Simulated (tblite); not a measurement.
**Run report: C₃H₅ClN₂Si, saddle-point search**

- system: C₃H₅ClN₂Si
- method: GFN2-xTB saddle search (eigenvector following) and harmonic vibrations, gas phase (tblite 0.8.0)

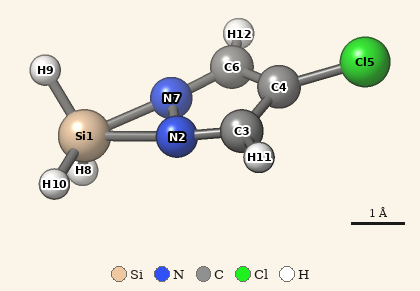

*The starting structure (ball-and-stick view, seen at a tilt; atoms are numbered from 1 in the order of the input).*

Bond lengths as drawn: C–C 1.39 to 1.40 Å, C–Cl 1.71 Å, C–H 1.07 Å, C–N 1.32 to 1.33 Å, H–Si 1.46 to 1.47 Å, N–N 1.34 Å and N–Si 1.81 to 2.01 Å.

The input
```
{"job": {"xc": "GFN2-xTB", "basis": "xTB", "kind": "saddle"}, "charge": 0, "multiplicity": 1}
Si    -0.317278    -0.236974     1.974828
N     -0.416144    -0.717122     0.021239
C     -0.387589    -0.820713    -1.295331
C      0.316440     0.275307    -1.802244
Cl     0.648195     0.623794    -3.444811
C      0.695071     1.028076    -0.696908
N      0.235260     0.396076     0.374821
H     -1.071333     0.936080     2.405003
H      0.996312    -0.363107     2.595775
H     -1.099912    -1.429282     2.318504
H     -0.845882    -1.635132    -1.818038
H      1.246860     1.942996    -0.632838
```

The first line tells a small driver script what to run in tblite; the rest is the geometry in Å.

Run on 1 CPU thread, shared host.

Launch command:
```bash
OMP_NUM_THREADS=1 python <driver script> task.json out
```

The program's output
```
step      E/eV     max force
  0    -574.02138   0.0571
  1    -574.02299   0.0168
  2    -574.02496   0.0270
  3    -574.03210   0.0816
  4    -574.02746   0.0257
  5    -574.03356   0.0426
  6    -574.04183   0.0514
  7    -574.05183   0.0678
  8    -574.06318   0.0762
  9    -574.07318   0.0810
 10    -574.08411   0.0841
 11    -574.09534   0.0760
 12    -574.10913   0.0940
 13    -574.12253   0.1199
 14    -574.13319   0.1616
 15    -574.14283   0.1246
 16    -574.15203   0.0612
 17    -574.15459   0.0912
 18    -574.15508   0.0168
 19    -574.15511   0.0079
 20    -574.15511   0.0022
lowest wavenumbers (cm-1): -135.4 79.9 207.3 257.0 300.8 398.1
```

Trajectory as extended XYZ (Å, eV, eV/Å), 9 of the 12 frames kept, from step=0 to step=20
```
12
Properties=species:S:1:pos:R:3:forces:R:3 step=0 energy=-574.02138
Si   -0.3173   -0.2370    1.9748    0.0250   0.0380   0.0310
N    -0.4161   -0.7171    0.0212   -0.0070  -0.0110  -0.0160
C    -0.3876   -0.8207   -1.2953    0.0070  -0.0010  -0.0130
C     0.3164    0.2753   -1.8022    0.0050   0.0060  -0.0050
Cl    0.6482    0.6238   -3.4448   -0.0050  -0.0100  -0.0080
C     0.6951    1.0281   -0.6969   -0.0110   0.0050   0.0040
N     0.2353    0.3961    0.3748   -0.0070  -0.0170   0.0040
H    -1.0713    0.9361    2.4050   -0.0330   0.0030   0.0310
H     0.9963   -0.3631    2.5958    0.0180  -0.0330   0.0430
H    -1.0999   -1.4293    2.3185    0.0100   0.0230  -0.0510
H    -0.8459   -1.6351   -1.8180    0.0000   0.0000  -0.0020
H     1.2469    1.9430   -0.6328   -0.0020  -0.0040  -0.0180
12
Properties=species:S:1:pos:R:3:forces:R:3 step=1 energy=-574.02299
Si   -0.3169   -0.2363    1.9736    0.0030   0.0050   0.0110
N    -0.4233   -0.6969    0.0278    0.0060  -0.0020  -0.0110
C    -0.3799   -0.8207   -1.2870    0.0040   0.0020   0.0090
C     0.3214    0.2726   -1.8023    0.0000   0.0040   0.0050
Cl    0.6674    0.5938   -3.4479   -0.0040   0.0010   0.0070
C     0.6837    1.0440   -0.7035   -0.0040  -0.0030  -0.0030
N     0.2161    0.4261    0.3735    0.0020  -0.0070  -0.0080
H    -1.0550    0.9314    2.4505    0.0130  -0.0080  -0.0040
H     1.0018   -0.4085    2.5761   -0.0150  -0.0030  -0.0070
H    -1.1174   -1.4228    2.2937   -0.0050   0.0100  -0.0010
H    -0.8292   -1.6448   -1.8024    0.0060   0.0010   0.0030
H     1.2314    1.9621   -0.6521   -0.0060   0.0000  -0.0010
12
Properties=species:S:1:pos:R:3:forces:R:3 step=5 energy=-574.03356
Si   -0.3278   -0.2294    1.9702   -0.0030   0.0000   0.0010
N    -0.3285   -0.7501    0.0375    0.0250  -0.0020  -0.0320
C    -0.3382   -0.8452   -1.2804    0.0170   0.0020   0.0180
C     0.3015    0.2831   -1.8020   -0.0100  -0.0090   0.0140
Cl    0.5904    0.6359   -3.4523   -0.0170   0.0030   0.0120
C     0.6696    1.0523   -0.7039   -0.0170  -0.0150   0.0210
N     0.2756    0.3937    0.3793    0.0170   0.0120  -0.0140
H    -0.9961    0.9829    2.4441    0.0260   0.0050   0.0030
H     0.9693   -0.4854    2.5841   -0.0160  -0.0250  -0.0090
H    -1.2224   -1.3520    2.2738   -0.0190   0.0350  -0.0150
H    -0.7792   -1.6746   -1.7943    0.0170  -0.0100   0.0020
H     1.1858    1.9888   -0.6562   -0.0200   0.0040   0.0010
12
Properties=species:S:1:pos:R:3:forces:R:3 step=7 energy=-574.05183
Si   -0.3354   -0.2232    1.9644   -0.0040  -0.0010   0.0160
N    -0.2644   -0.7802    0.0459    0.0380   0.0050  -0.0090
C    -0.3025   -0.8652   -1.2716    0.0230   0.0000   0.0050
C     0.2890    0.2871   -1.7986   -0.0120  -0.0090   0.0100
Cl    0.5443    0.6531   -3.4512   -0.0240   0.0070   0.0030
C     0.6498    1.0633   -0.7034   -0.0170  -0.0090   0.0100
N     0.3050    0.3836    0.3832    0.0130  -0.0070  -0.0010
H    -0.9317    1.0202    2.4617    0.0420  -0.0040   0.0030
H     0.9455   -0.5638    2.5688   -0.0380  -0.0340  -0.0180
H    -1.3079   -1.2865    2.2434   -0.0210   0.0590  -0.0260
H    -0.7292   -1.7039   -1.7829    0.0280  -0.0120   0.0050
H     1.1374    2.0154   -0.6598   -0.0310   0.0040  -0.0010
12
Properties=species:S:1:pos:R:3:forces:R:3 step=10 energy=-574.08411
Si   -0.3468   -0.2250    1.9549   -0.0100   0.0110   0.0390
N    -0.2193   -0.7759    0.0652    0.0460  -0.0020  -0.0120
C    -0.2546   -0.8851   -1.2507    0.0250  -0.0010   0.0070
C     0.2852    0.2841   -1.7950   -0.0100  -0.0010   0.0130
Cl    0.5426    0.6272   -3.4521   -0.0380   0.0130   0.0020
C     0.6057    1.0953   -0.7118   -0.0110  -0.0050  -0.0020
N     0.2932    0.4188    0.3852    0.0180  -0.0250   0.0030
H    -0.8077    1.0387    2.5493    0.0540  -0.0340  -0.0140
H     0.9185   -0.7056    2.4893   -0.0610  -0.0270  -0.0110
H    -1.4239   -1.1919    2.1992   -0.0150   0.0750  -0.0350
H    -0.6431   -1.7498   -1.7495    0.0360  -0.0050   0.0160
H     1.0501    2.0691   -0.6839   -0.0360   0.0000  -0.0050
12
Properties=species:S:1:pos:R:3:forces:R:3 step=12 energy=-574.10913
Si   -0.3601   -0.2390    1.9379   -0.0110   0.0040   0.0610
N    -0.1608   -0.7616    0.0927    0.0440   0.0040  -0.0470
C    -0.2155   -0.8939   -1.2210    0.0240   0.0080   0.0040
C     0.2773    0.2838   -1.7895   -0.0140  -0.0110   0.0190
Cl    0.5115    0.6065   -3.4543   -0.0490   0.0130   0.0060
C     0.5833    1.1232   -0.7221   -0.0060  -0.0160   0.0110
N     0.3164    0.4539    0.3900    0.0310  -0.0210  -0.0020
H    -0.7182    1.0293    2.5956    0.0310  -0.0430  -0.0300
H     0.8745   -0.8189    2.4413   -0.0660  -0.0060   0.0080
H    -1.5197   -1.1171    2.1480    0.0170   0.0790  -0.0480
H    -0.5779   -1.7809   -1.7002    0.0300   0.0030   0.0170
H     0.9891    2.1145   -0.7184   -0.0300  -0.0160   0.0000
12
Properties=species:S:1:pos:R:3:forces:R:3 step=14 energy=-574.13319
Si   -0.3758   -0.2616    1.9080    0.0180  -0.0270   0.0180
N    -0.0419   -0.7613    0.1295    0.0160  -0.0300  -0.1580
C    -0.1818   -0.8941   -1.1807    0.0270   0.0270   0.0580
C     0.2526    0.2911   -1.7765   -0.0150  -0.0220   0.0340
Cl    0.3766    0.6204   -3.4543   -0.0480   0.0000   0.0760
C     0.6040    1.1363   -0.7256   -0.0010  -0.0560   0.0770
N     0.4327    0.4630    0.4038    0.0380   0.0590  -0.0930
H    -0.7099    1.0150    2.5497   -0.0170   0.0540  -0.0060
H     0.8048   -0.8847    2.4742   -0.0110  -0.0030   0.0230
H    -1.5918   -1.0715    2.0573   -0.0040   0.0150  -0.0450
H    -0.5477   -1.7919   -1.6352    0.0040  -0.0050   0.0070
H     0.9782    2.1395   -0.7501   -0.0060  -0.0120   0.0100
12
Properties=species:S:1:pos:R:3:forces:R:3 step=18 energy=-574.15508
Si   -0.3779   -0.2613    1.8587   -0.0050  -0.0010   0.0010
N     0.1181   -0.8215    0.1506    0.0090  -0.0020   0.0140
C    -0.1498   -0.9077   -1.1426   -0.0060   0.0010  -0.0110
C     0.2117    0.3000   -1.7355    0.0010   0.0000  -0.0080
Cl    0.1295    0.7008   -3.3970    0.0000   0.0010  -0.0030
C     0.6574    1.1126   -0.6954   -0.0020   0.0070  -0.0070
N     0.6082    0.4054    0.4222    0.0080  -0.0070   0.0100
H    -0.7779    1.0563    2.3722   -0.0020   0.0020   0.0020
H     0.7328   -0.8599    2.5688    0.0000  -0.0010   0.0030
H    -1.6162   -1.0515    1.9082   -0.0010   0.0010   0.0020
H    -0.5503   -1.7950   -1.5887   -0.0010   0.0000  -0.0020
H     1.0145    2.1218   -0.7215    0.0000   0.0000  -0.0010
12
Properties=species:S:1:pos:R:3:forces:R:3 step=20 energy=-574.15511
Si   -0.3779   -0.2607    1.8575    0.0010  -0.0010  -0.0010
N     0.1230   -0.8237    0.1509   -0.0010   0.0000  -0.0020
C    -0.1484   -0.9084   -1.1420    0.0010   0.0000   0.0020
C     0.2106    0.3002   -1.7347    0.0000  -0.0010   0.0010
Cl    0.1237    0.7025   -3.3955   -0.0010   0.0000  -0.0010
C     0.6576    1.1121   -0.6947    0.0000  -0.0010   0.0020
N     0.6126    0.4035    0.4226   -0.0010   0.0010  -0.0010
H    -0.7775    1.0575    2.3699    0.0000   0.0010   0.0000
H     0.7299   -0.8606    2.5712    0.0000   0.0000   0.0000
H    -1.6177   -1.0487    1.9038    0.0000   0.0000   0.0000
H    -0.5493   -1.7956   -1.5882    0.0000   0.0000   0.0000
H     1.0134    2.1218   -0.7209    0.0000   0.0000   0.0000
```

Summary

```json
{"quantity": "outcome", "value": "converged"}
{"quantity": "total energy", "value": "−574.1551 eV"}
{"quantity": "point group", "value": "Cs"}
{"quantity": "wall time", "value": "3.1 s"}
{"quantity": "peak memory", "value": "0.19 GiB"}
```

Hardware: one thread of Arm Neoverse V1. The machine was shared with other jobs.
